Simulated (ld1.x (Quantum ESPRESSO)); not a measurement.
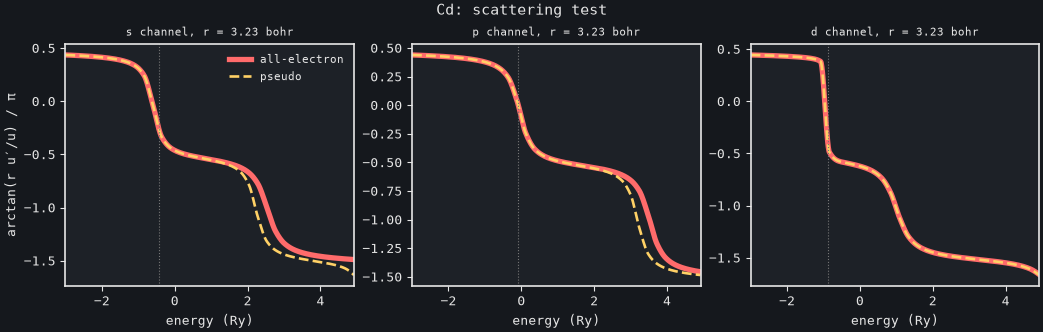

Unwrapped phase arctan(r u′/u) in units of π against energy, all-electron (solid) and pseudo (dashed); the pseudo phase is matched to the all-electron one at the reference energy. Here u = r R(r). A near-vertical step is a level narrower than the spacing of the points behind the curves. The dotted line marks the reference energy of the channel.

```
Element                 : cadmium (Cd)
Generator               : ld1.x (Quantum ESPRESSO) 7.5
Type                    : norm-conserving Troullier–Martins (Kleinman–Bylander form)
Functional              : LDA (PZ)
Relativity              : scalar-relativistic
Frozen core             : [Kr]
Valence charge          : 12
Reference configuration : 4d10 5s2 5p0
Partial waves           : 5s (bound): rc 2.20 bohr; 5p (bound, empty): rc 3.00 bohr; 4d (bound): rc 1.05 bohr
Local potential         : the d channel
Core correction         : a·sin(br)/r model core inside 1.00 bohr
```

**Give the range of good agreement (0.05 rad in phase) for each channel.**

s: up to about 1.5 Ry; p: up to about 2.4 Ry; d: over the whole range drawn.

**Which channel departs first above its reference energy?**

The s channel: its phase error passes 0.05 rad 2.0 Ry above its reference energy, against 2.5 Ry for p.

The potential isn't sound: its ghost test gives ghost states below the valence levels: s at -176.4 eV, p at -54.6 eV.

Timing: the calculation behind this took 2.7 s (wall time) on one thread (processor not recorded).
